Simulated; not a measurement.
# Geometry relaxation of Mg$_{30}$Li$_{2}$O$_{32}$ (part 1 of 2)

The run: geometry relaxation of Mg$_{30}$Li$_{2}$O$_{32}$ (defect cell, 64 atoms in the cell). Method and program: DFT, PBEsol, PAW, plane waves.

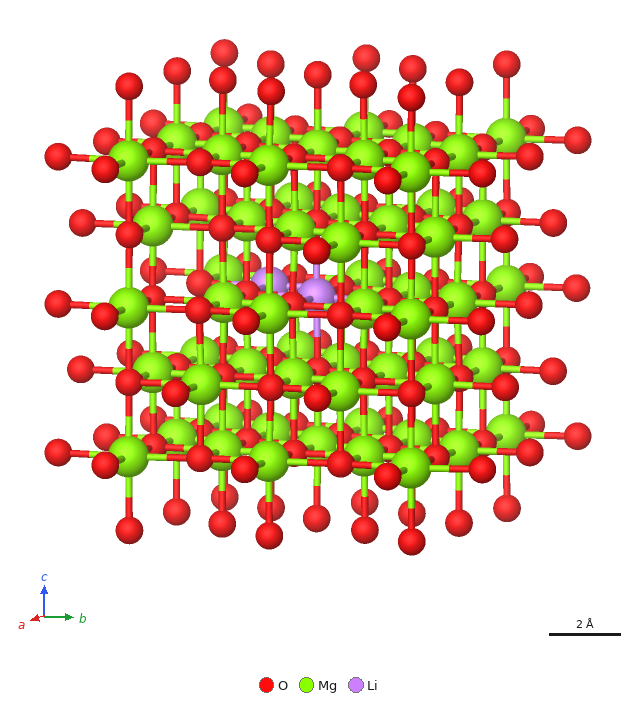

Fig. 1: The starting structure (ball-and-stick view of the cell of the calculation, seen slightly off an axis; bonded neighbours outside the cell are drawn too). Near neighbours in the crystal (not all of them lie inside the picture): O has 6 Mg at 2.05 to 2.16 Å; O has 1 Li at 2.08 to 2.16 Å and 5 Mg at 2.03 to 2.17 Å; O has 2 Li at 2.08 to 2.15 Å and 4 Mg at 2.07 to 2.15 Å; Mg has 6 O at 2.03 to 2.17 Å; Li has 6 O at 2.08 to 2.16 Å.

### Input file
```yaml
crystal:
  lattice:
    - [8.428808, 0.000000, 0.000000]
    - [0.000000, 8.428808, 0.000000]
    - [0.000000, 0.000000, 8.428808]
  atoms:
    - { symbol: O, position: [0.248983, 0.000926, 0.996006] }
    - { symbol: O, position: [0.250425, 0.999247, 0.499162] }
    - { symbol: O, position: [0.251453, 0.495247, 0.001152] }
    - { symbol: O, position: [0.252903, 0.500836, 0.502200] }
    - { symbol: O, position: [0.747161, 0.002590, 0.002625] }
    - { symbol: O, position: [0.752369, 0.000691, 0.502966] }
    - { symbol: O, position: [0.751437, 0.501174, 0.000036] }
    - { symbol: O, position: [0.753186, 0.494817, 0.500479] }
    - { symbol: O, position: [0.997227, 0.251473, 0.000745] }
    - { symbol: O, position: [0.001243, 0.248587, 0.501616] }
    - { symbol: O, position: [0.998720, 0.750082, 0.001226] }
    - { symbol: O, position: [0.003584, 0.751848, 0.504087] }
    - { symbol: O, position: [0.494463, 0.250053, 0.001668] }
    - { symbol: O, position: [0.500227, 0.248218, 0.500543] }
    - { symbol: O, position: [0.498835, 0.753122, 0.996799] }
    - { symbol: O, position: [0.500873, 0.753151, 0.494961] }
    - { symbol: O, position: [0.000250, 0.001335, 0.248578] }
    - { symbol: O, position: [0.000974, 0.002644, 0.747895] }
    - { symbol: O, position: [0.999912, 0.504165, 0.250352] }
    - { symbol: O, position: [0.002123, 0.498770, 0.749108] }
    - { symbol: O, position: [0.500809, 0.003017, 0.244147] }
    - { symbol: O, position: [0.497795, 0.000149, 0.754281] }
    - { symbol: O, position: [0.497562, 0.499753, 0.250186] }
    - { symbol: O, position: [0.498289, 0.496221, 0.750348] }
    - { symbol: O, position: [0.246939, 0.248823, 0.248374] }
    - { symbol: O, position: [0.250488, 0.250923, 0.749808] }
    - { symbol: O, position: [0.247165, 0.752107, 0.251453] }
    - { symbol: O, position: [0.251070, 0.750146, 0.749220] }
    - { symbol: O, position: [0.749724, 0.248861, 0.250551] }
    - { symbol: O, position: [0.752945, 0.247635, 0.751407] }
    - { symbol: O, position: [0.750624, 0.746217, 0.254166] }
    - { symbol: O, position: [0.751156, 0.752439, 0.749468] }
    - { symbol: Mg, position: [0.003510, 0.000216, 0.997735] }
    - { symbol: Mg, position: [0.001391, 0.999952, 0.500695] }
    - { symbol: Mg, position: [0.002580, 0.496584, 0.001176] }
    - { symbol: Mg, position: [0.002381, 0.498533, 0.500790] }
    - { symbol: Mg, position: [0.500075, 0.000863, 0.000314] }
    - { symbol: Mg, position: [0.502412, 0.994325, 0.500664] }
    - { symbol: Mg, position: [0.500722, 0.500943, 0.996256] }
    - { symbol: Mg, position: [0.249395, 0.250942, 0.003381] }
    - { symbol: Mg, position: [0.249659, 0.751499, 0.999073] }
    - { symbol: Mg, position: [0.249023, 0.748959, 0.496822] }
    - { symbol: Mg, position: [0.746997, 0.245804, 0.998833] }
    - { symbol: Mg, position: [0.750968, 0.252261, 0.500467] }
    - { symbol: Mg, position: [0.753568, 0.751634, 0.000614] }
    - { symbol: Mg, position: [0.748219, 0.748666, 0.496922] }
    - { symbol: Mg, position: [0.251282, 0.000680, 0.251498] }
    - { symbol: Mg, position: [0.250230, 0.000534, 0.750863] }
    - { symbol: Mg, position: [0.250619, 0.500318, 0.247277] }
    - { symbol: Mg, position: [0.248958, 0.498696, 0.752377] }
    - { symbol: Mg, position: [0.750723, 0.000927, 0.253714] }
    - { symbol: Mg, position: [0.747798, 0.000314, 0.748927] }
    - { symbol: Mg, position: [0.747724, 0.498135, 0.252057] }
    - { symbol: Mg, position: [0.745444, 0.503735, 0.751521] }
    - { symbol: Mg, position: [0.000578, 0.257700, 0.251190] }
    - { symbol: Mg, position: [0.005322, 0.250188, 0.752871] }
    - { symbol: Mg, position: [0.996251, 0.747207, 0.247488] }
    - { symbol: Mg, position: [0.998281, 0.751427, 0.749813] }
    - { symbol: Mg, position: [0.499036, 0.252293, 0.247892] }
    - { symbol: Mg, position: [0.496145, 0.248662, 0.746515] }
    - { symbol: Mg, position: [0.498278, 0.750865, 0.251225] }
    - { symbol: Mg, position: [0.498525, 0.753661, 0.750927] }
    - { symbol: Li, position: [0.500002, 0.496881, 0.498814] }
    - { symbol: Li, position: [0.250795, 0.245989, 0.499215] }
  symmetry: { detect: false }
kpoints:
  mp_grid: { grid: [1, 1, 1], shift: [0.25, 0.25, 0.25] }
hamiltonian:
  xc: pbesol
scf:
  occupations: { method: fermi_dirac, width: 0.01 }
relax:
  f_tol: 0.03
  max_steps: 80
  escape_saddle: false
  adjacent_minimum: "off"
output:
  forces: true
  eigenvalues: true
  populations: true
```

Run as:
```bash
dft run in.yaml --threads 8 --pin off --max-ram 13300MiB --runs-dir r --events-out ev --progress --plain
```

### Log
```
Pseudopotentials: kind: paw
Functional definition: PBEsol
  exchange = pbesol_x
  correlation = pbesol_c
Crystal: 64 atoms, lattice volume = 598.823 Å³
Basis set: ecut = 420 eV, 11753 PW (Γ), exchange–correlation on 120×120×120 points (8 copies of the dense FFT grid, shifted against one another)
Bands: 313, of which v1, the nominal top of the filled ones, is band 249 counted from 1 (248 counted from 0)
Symmetry: 1 space group operations
k-points: 1
Non-local potential: O, projectors of the file, l = 0: 2, l = 1: 2, l = 2: 1
Non-local potential: Mg, projectors of the file, l = 0: 3, l = 1: 2, l = 2: 1
Non-local potential: Li, projectors of the file, l = 0: 3, l = 1: 2, l = 2: 1
PAW form: soft (Blöchl's): semilocal exchange-correlation on the pseudo side does not see the compensation charge
PAW frozen core: O, regenerated for the run's functional, and the local potential with it (the file was generated under x = pbe(κ = 0.804, μ = 0.2195149727645171), c = pbe(β = 0.06672455060314922))
PAW frozen core: Mg, regenerated for the run's functional, and the local potential with it (the file was generated under x = pbe(κ = 0.804, μ = 0.2195149727645171), c = pbe(β = 0.06672455060314922))
PAW one-centre angular grid: O, 110 points (default); XC on 64 Gauss nodes
PAW one-centre angular grid: Mg, 110 points (default); XC on 64 Gauss nodes
PAW one-centre angular grid: Li, 110 points (default); XC on 64 Gauss nodes
Initial density: superposition of atomic densities (neutral atoms: chi_scale 0, normalization atom), corrected by the library's trained network
Initial wavefunctions: pseudopotential atomic-orbital guess
Functional: x = pbesol(κ = 0.804, μ = 0.12345679012345678), c = pbesol(β = 0.046)
SCF iter   1: F=—  HF=-75803.254983 eV  |F-HF|=—  |Δ(HF+E_count)|=         —  Δρ=3.56e-2  dr2=1.02e1  ethr=1.77e-3  ⟨swp⟩=6.0  Hψ=1342  notcnv=0  defer=18
preconditioner: auto → Resta (q_TF=auto, 2.646 Å⁻¹)  ε∞=3.4  [insulator: Δε(μ)=0.181 eV  Ē_g=15.528 eV  σ=0.010 eV  W_gap=1.00  n_scr=178 (ndim 8)  ℏωp=24.2 eV  f_vac=0.000  D(μ)=0.05/eV (n_scr^D=0)  ε∞_Penn≈3.4]
SCF iter   2: F=—  HF=-75802.646339 eV  |F-HF|=—  |Δ(HF+E_count)|=   6.09e-1  Δρ=3.06e-2  dr2=6.62e0  ethr=1.77e-3  ⟨swp⟩=2.0  Hψ=371  notcnv=0  defer=58
SCF iter   3: F=—  HF=-75802.197284 eV  |F-HF|=—  |Δ(HF+E_count)|=   4.49e-1  Δρ=1.70e-2  dr2=1.11e0  ethr=1.33e-3  ⟨swp⟩=2.0  Hψ=256  notcnv=0  defer=59
SCF iter   4: F=—  HF=-75802.080099 eV  |F-HF|=—  |Δ(HF+E_count)|=   1.17e-1  Δρ=5.08e-3  dr2=1.93e-1  ethr=2.22e-4  ⟨swp⟩=2.0  Hψ=258  notcnv=0  defer=59
SCF iter   5: F=—  HF=-75802.065450 eV  |F-HF|=—  |Δ(HF+E_count)|=   1.46e-2  Δρ=5.16e-3  dr2=1.61e-1  ethr=3.87e-5  ⟨swp⟩=2.0  Hψ=272  notcnv=0  defer=59
SCF iter   6: F=—  HF=-75802.062111 eV  |F-HF|=—  |Δ(HF+E_count)|=   3.34e-3  Δρ=3.89e-3  dr2=7.26e-2  ethr=3.24e-5  ⟨swp⟩=1.0  Hψ=360  notcnv=0  defer=59
SCF iter   7: F=—  HF=-75802.060644 eV  |F-HF|=—  |Δ(HF+E_count)|=   1.47e-3  Δρ=3.31e-3  dr2=6.58e-2  ethr=1.46e-5  ⟨swp⟩=1.0  Hψ=254  notcnv=0  defer=59
SCF iter   8: F=—  HF=-75802.058621 eV  |F-HF|=—  |Δ(HF+E_count)|=   2.02e-3  Δρ=2.74e-3  dr2=4.45e-2  ethr=1.32e-5  ⟨swp⟩=1.0  Hψ=254  notcnv=0  defer=59
SCF iter   9: F=—  HF=-75802.056555 eV  |F-HF|=—  |Δ(HF+E_count)|=   2.07e-3  Δρ=1.18e-3  dr2=8.75e-3  ethr=8.93e-6  ⟨swp⟩=1.0  Hψ=254  notcnv=0  defer=59
SCF iter  10: F=—  HF=-75802.049046 eV  |F-HF|=—  |Δ(HF+E_count)|=   7.51e-3  Δρ=3.39e-4  dr2=5.87e-4  ethr=1.76e-6  ⟨swp⟩=1.0  Hψ=254  notcnv=0  defer=59
SCF iter  11: F=—  HF=-75802.049030 eV  |F-HF|=—  |Δ(HF+E_count)|=   1.53e-5  Δρ=1.25e-4  dr2=9.55e-5  ethr=1.18e-7  ⟨swp⟩=1.0  Hψ=254  notcnv=0  defer=59
SCF iter  12: F=-75802.049023 eV  HF=-75802.049026 eV  |F-HF|=3.55e-6  |Δ(HF+E_count)|=   3.86e-6  Δρ=2.44e-5  dr2=4.12e-6  ethr=4.52e-9  ⟨swp⟩=11.0  Hψ=1669  notcnv=0
SCF 1 converged in 12 iterations: F = -75802.049023 eV  dr2 = 4.12e-6
  greatest PAW one-centre occupation: 1.000 electrons in one spin orbital (limit 2), on the Mg atom at site 36 (counted from 0), in its partial waves of l = 0
relax step   1: F+E_penalty+E_count = -75802.04902283 eV  Δ(F+E_penalty+E_count) = +0.000e0 eV  max|allowed force component| = 9.210e-1 eV/Å  Δτ_max = 0.0000 Å  (12 SCF iters, dr2 threshold 2.25e-5 eV, accepted)
Initial density: handed on by an earlier stage of this run
Initial wavefunctions: those handed on with the density
iter 1 solved again at ethr=1.18e-4 eV; its pass at ethr=3.10e-3 eV (dr2=5.89e-1 eV) is discarded
SCF iter   1: F=—  HF=-75802.617202 eV  |F-HF|=—  |Δ(HF+E_count)|=         —  Δρ=8.53e-3  dr2=5.88e-1  ethr=1.18e-4  ⟨swp⟩=1.0  Hψ=925  notcnv=0  defer=59
preconditioner: auto → Kerker (q_TF=auto, 2.646 Å⁻¹)  [metal: Δε(μ)=0.007 eV  Ē_g=15.687 eV  σ=0.010 eV  W_gap=0.18  n_scr=178 (ndim 8)  ℏωp=24.2 eV  f_vac=0.000  D(μ)=96.76/eV (n_scr^D=1574)]
SCF iter   2: F=—  HF=-75802.570222 eV  |F-HF|=—  |Δ(HF+E_count)|=   4.70e-2  Δρ=3.78e-3  dr2=1.43e-1  ethr=1.18e-4  ⟨swp⟩=2.0  Hψ=261  notcnv=0  defer=59
SCF iter   3: F=—  HF=-75802.556591 eV  |F-HF|=—  |Δ(HF+E_count)|=   1.36e-2  Δρ=2.10e-3  dr2=3.19e-2  ethr=2.87e-5  ⟨swp⟩=2.0  Hψ=276  notcnv=0  defer=59
SCF iter   4: F=—  HF=-75802.545997 eV  |F-HF|=—  |Δ(HF+E_count)|=   1.06e-2  Δρ=1.04e-3  dr2=1.06e-2  ethr=6.40e-6  ⟨swp⟩=2.0  Hψ=258  notcnv=0  defer=59
SCF iter   5: F=—  HF=-75802.544481 eV  |F-HF|=—  |Δ(HF+E_count)|=   1.52e-3  Δρ=9.12e-4  dr2=7.59e-3  ethr=2.13e-6  ⟨swp⟩=2.0  Hψ=356  notcnv=0  defer=59
relax step   2: F+E_penalty+E_count = -75802.54341611 eV  Δ(F+E_penalty+E_count) = -4.944e-1 eV  max|allowed force component| = 6.438e-1 eV/Å  Δτ_max = 0.0489 Å  (10 SCF iters, dr2 threshold 5.30e-5 eV, accepted)
preconditioner: auto → Kerker (q_TF=auto, 2.646 Å⁻¹)  [metal: Δε(μ)=0.016 eV  Ē_g=15.699 eV  σ=0.010 eV  W_gap=0.38  n_scr=178 (ndim 8)  ℏωp=24.2 eV  f_vac=0.000  D(μ)=85.57/eV (n_scr^D=1356)]
relax step   3: F+E_penalty+E_count = -75802.80856748 eV  Δ(F+E_penalty+E_count) = -2.652e-1 eV  max|allowed force component| = 6.309e-2 eV/Å  Δτ_max = 0.0580 Å  (9 SCF iters, dr2 threshold 2.59e-5 eV, accepted)
preconditioner: auto → Kerker (q_TF=auto, 2.646 Å⁻¹)  [metal: Δε(μ)=0.002 eV  Ē_g=15.696 eV  σ=0.010 eV  W_gap=0.05  n_scr=178 (ndim 8)  ℏωp=24.2 eV  f_vac=0.000  D(μ)=99.76/eV (n_scr^D=1742)]
SCF iter   5: F=—  HF=-75802.818899 eV  |F-HF|=—  |Δ(HF+E_count)|=   2.90e-5  Δρ=4.70e-5  dr2=3.30e-5  ethr=3.24e-8  ⟨swp⟩=2.0  Hψ=473  notcnv=0  defer=59
SCF iter   6: F=—  HF=-75802.811631 eV  |F-HF|=—  |Δ(HF+E_count)|=   7.27e-3  Δρ=2.97e-5  dr2=7.68e-6  ethr=6.63e-9  ⟨swp⟩=2.0  Hψ=504  notcnv=0  defer=59
SCF iter   7: F=—  HF=-75802.811631 eV  |F-HF|=—  |Δ(HF+E_count)|=   5.33e-7  Δρ=1.26e-5  dr2=1.95e-6  ethr=1.54e-9  ⟨swp⟩=2.0  Hψ=352  notcnv=0  defer=59
SCF iter   8: F=—  HF=-75802.811630 eV  |F-HF|=—  |Δ(HF+E_count)|=   3.55e-7  Δρ=5.82e-6  dr2=5.13e-7  ethr=3.92e-10  ⟨swp⟩=2.0  Hψ=472  notcnv=0  defer=59
SCF iter   9: F=—  HF=-75802.811630 eV  |F-HF|=—  |Δ(HF+E_count)|=   4.95e-8  Δρ=7.83e-6  dr2=2.52e-7  ethr=1.03e-10  ⟨swp⟩=1.0  Hψ=254  notcnv=0  defer=59
SCF iter  10: F=-75802.811630 eV  HF=-75802.811630 eV  |F-HF|=4.77e-8  |Δ(HF+E_count)|=   3.01e-8  Δρ=3.32e-6  dr2=6.11e-8  ethr=2.01e-11  ⟨swp⟩=7.0  Hψ=1213  notcnv=0
SCF 4 converged in 10 iterations: F = -75802.811630 eV  dr2 = 6.11e-8
  greatest PAW one-centre occupation: 1.000 electrons in one spin orbital (limit 2), on the Mg atom at site 43 (counted from 0), in its partial waves of l = 0
relax step   4: F+E_penalty+E_count = -75802.81163031 eV  Δ(F+E_penalty+E_count) = -3.063e-3 eV  max|allowed force component| = 3.291e-2 eV/Å  Δτ_max = 0.0175 Å  (10 SCF iters, accepted)
SCF iter   1: F=—  HF=-75802.821429 eV  |F-HF|=—  |Δ(HF+E_count)|=         —  Δρ=1.63e-3  dr2=2.32e-2  ethr=2.14e-5  ⟨swp⟩=2.0  Hψ=372  notcnv=0  defer=59
preconditioner: auto → Kerker (q_TF=auto, 2.646 Å⁻¹)  [metal: Δε(μ)=0.004 eV  Ē_g=15.696 eV  σ=0.010 eV  W_gap=0.10  n_scr=178 (ndim 8)  ℏωp=24.2 eV  f_vac=0.000  D(μ)=98.99/eV (n_scr^D=1646)]
SCF iter   2: F=—  HF=-75802.820068 eV  |F-HF|=—  |Δ(HF+E_count)|=   1.36e-3  Δρ=5.46e-4  dr2=4.21e-3  ethr=4.66e-6  ⟨swp⟩=1.0  Hψ=360  notcnv=0  defer=59
SCF iter   3: F=—  HF=-75802.819780 eV  |F-HF|=—  |Δ(HF+E_count)|=   2.88e-4  Δρ=2.24e-4  dr2=4.97e-4  ethr=8.46e-7  ⟨swp⟩=1.0  Hψ=254  notcnv=0  defer=59
SCF iter   4: F=—  HF=-75802.819694 eV  |F-HF|=—  |Δ(HF+E_count)|=   8.66e-5  Δρ=1.62e-4  dr2=1.20e-4  ethr=9.97e-8  ⟨swp⟩=2.0  Hψ=268  notcnv=0  defer=59
SCF iter   5: F=—  HF=-75802.819685 eV  |F-HF|=—  |Δ(HF+E_count)|=   8.42e-6  Δρ=5.38e-5  dr2=2.23e-5  ethr=2.41e-8  ⟨swp⟩=1.0  Hψ=254  notcnv=0  defer=59
SCF iter   6: F=—  HF=-75802.812361 eV  |F-HF|=—  |Δ(HF+E_count)|=   7.32e-3  Δρ=4.05e-5  dr2=7.37e-6  ethr=4.49e-9  ⟨swp⟩=2.0  Hψ=504  notcnv=0  defer=59
SCF iter   7: F=—  HF=-75802.812361 eV  |F-HF|=—  |Δ(HF+E_count)|=   3.27e-7  Δρ=7.74e-6  dr2=8.74e-7  ethr=1.48e-9  ⟨swp⟩=2.0  Hψ=256  notcnv=0  defer=59
SCF iter   8: F=—  HF=-75802.812360 eV  |F-HF|=—  |Δ(HF+E_count)|=   1.69e-7  Δρ=3.31e-6  dr2=2.64e-7  ethr=1.76e-10  ⟨swp⟩=3.0  Hψ=554  notcnv=0  defer=59
SCF iter   9: F=—  HF=-75802.812360 eV  |F-HF|=—  |Δ(HF+E_count)|=   3.17e-8  Δρ=3.49e-6  dr2=1.11e-7  ethr=2.01e-11  ⟨swp⟩=8.0  Hψ=1212  notcnv=0
SCF iter  10: F=-75802.812360 eV  HF=-75802.812360 eV  |F-HF|=3.91e-8  |Δ(HF+E_count)|=   1.61e-8  Δρ=3.41e-6  dr2=4.92e-8  ethr=2.01e-11  ⟨swp⟩=3.0  Hψ=783  notcnv=0
SCF 5 converged in 10 iterations: F = -75802.812360 eV  dr2 = 4.92e-8
  greatest PAW one-centre occupation: 1.000 electrons in one spin orbital (limit 2), on the Mg atom at site 37 (counted from 0), in its partial waves of l = 0
relax step   5: F+E_penalty+E_count = -75802.81236031 eV  Δ(F+E_penalty+E_count) = -7.300e-4 eV  max|allowed force component| = 1.152e-2 eV/Å  Δτ_max = 0.0139 Å  (10 SCF iters, accepted)
```

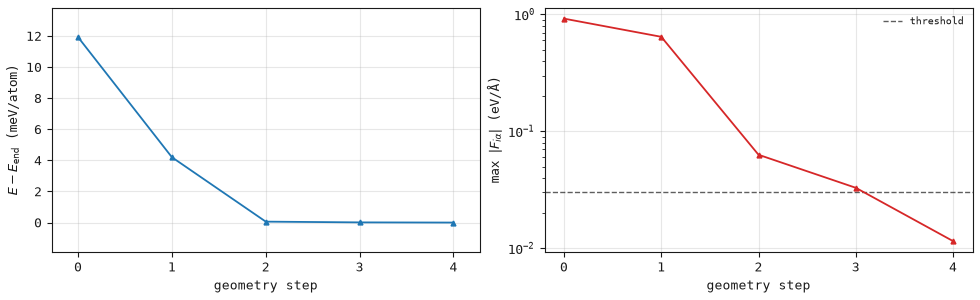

Fig. 2: Progress of the relaxation, step by step (the first geometry is step 0 here and step 1 in the log).

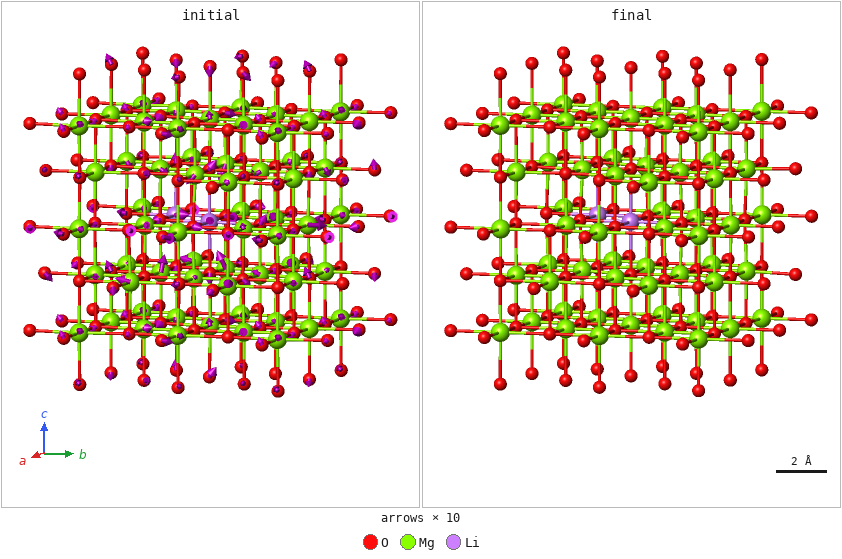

Fig. 3: Before (left) and after (right) the relaxation, at one scale (ball-and-stick view of the cell of the calculation, with bonded neighbours outside it, seen slightly off an axis). The pink arrows give the displacements, magnified 10 times. The energy falls by 11.9 meV per atom in 4 geometry steps. The largest force component goes from 0.92 to 0.012 eV/Å. The atom that moves furthest is Mg49 (0.087 Å). Largest moves by element: Mg 0.087 Å, O 0.080 Å, Li 0.074 Å. The cell doesn't change. Among the contacts that change: O2–Li64 2.080 → 2.195 Å, O14–Mg38 2.140 → 2.044 Å, O4–Mg49 2.149 → 2.055 Å, O10–Li64 2.104 → 2.195 Å. Among the angles that change: O4–Mg50–O24 88.6° → 94.8°, O2–Mg38–O14 88.4° → 94.0°, Mg50–O26–Li64 91.7° → 86.4°. (Atoms are counted from 1 in the order of the input.)

Cost: the PBEsol relaxation behind this (64 atoms in its input) took 26 s on 8 threads of Intel Xeon Platinum 8259CL. The host was shared, and the program was a development build.
